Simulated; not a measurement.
## Abstraction of F: GeH2F2 + B(CH3)2 → GeH2F + B(CH3)2F

Gas-phase species: GeH2F2 (difluorogermane) `[F][GeH2][F]`, singlet; B(CH3)2, doublet; GeH2F `[F][GeH2]`, doublet; B(CH3)2F, singlet. A radical takes F: the energy is the difference in strength between the Ge–F bond broken and the B–F bond made.

Shapes, held fixed at every level: PBE0-D4/def2-TZVP. Programs: an electronic-structure code. The zero-point and thermal change to 298 K, harmonic and unscaled (PBE0-D4/def2-TZVP), is +3.2 kJ/mol.

```json
{"level": "MP2/def2-SVP", "kind": "perturbation theory", "ΔH(298 K) (kJ/mol)": "-167.5", "less CCSD(T)/def2-TZVPP": "-10.1"}
{"level": "MP2/def2-TZVPP", "kind": "perturbation theory", "ΔH(298 K) (kJ/mol)": "-155.4", "less CCSD(T)/def2-TZVPP": "+2.0"}
{"level": "r2SCAN-D4/def2-TZVPP", "kind": "meta-GGA", "ΔH(298 K) (kJ/mol)": "-155.2", "less CCSD(T)/def2-TZVPP": "+2.2"}
{"level": "B3LYP-D4/def2-TZVPP", "kind": "global hybrid", "ΔH(298 K) (kJ/mol)": "-165.8", "less CCSD(T)/def2-TZVPP": "-8.4"}
{"level": "r2SCAN0-D4/def2-TZVPP", "kind": "global hybrid", "ΔH(298 K) (kJ/mol)": "-156.9", "less CCSD(T)/def2-TZVPP": "+0.5"}
{"level": "wB97X-V/def2-TZVPP", "kind": "range-separated hybrid", "ΔH(298 K) (kJ/mol)": "-159.6", "less CCSD(T)/def2-TZVPP": "-2.2"}
{"level": "CCSD/def2-TZVPP", "kind": "coupled cluster or CI", "ΔH(298 K) (kJ/mol)": "-156.6", "less CCSD(T)/def2-TZVPP": "+0.8"}
{"level": "CCSD(T)/def2-TZVPP", "kind": "coupled cluster or CI", "ΔH(298 K) (kJ/mol)": "-157.4", "less CCSD(T)/def2-TZVPP": "0.0"}
```

The highest level, CCSD(T)/def2-TZVPP, gives ΔH(298 K) = -157.4 kJ/mol; the levels span -167.5 to -155.2. The column of differences is taken from that level and isn't an error. No measured value is set beside it here. Open shells run unrestricted. Relativity is left out for Ge. Outer-core shells of Ge are correlated, in sets that cover them unevenly.

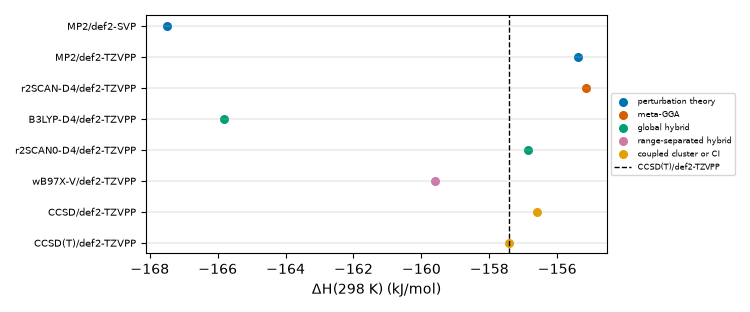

The values of the table, level by level.

Time and hardware: 28 timed runs behind this (inputs of 4 to 10 atoms) needed 1.3 s to 2 min of wall time each (median 4 s), on 2 to 4 threads of Arm Neoverse V2 (where recorded), plus one NVIDIA H100 GPU for one of the runs. Among them: CCSD(T)/def2-SVP single point (4 runs), 1.3 to 5.5 s each on 2 to 4 threads; PBE0-D4/def2-TZVP vibrational analysis (4 runs), 15 s to 2 min each on 2 to 4 threads. The times give a sense of scale, and aren't a controlled comparison. Some hosts and some GPUs were shared, so the times are rough. The program was a development build.
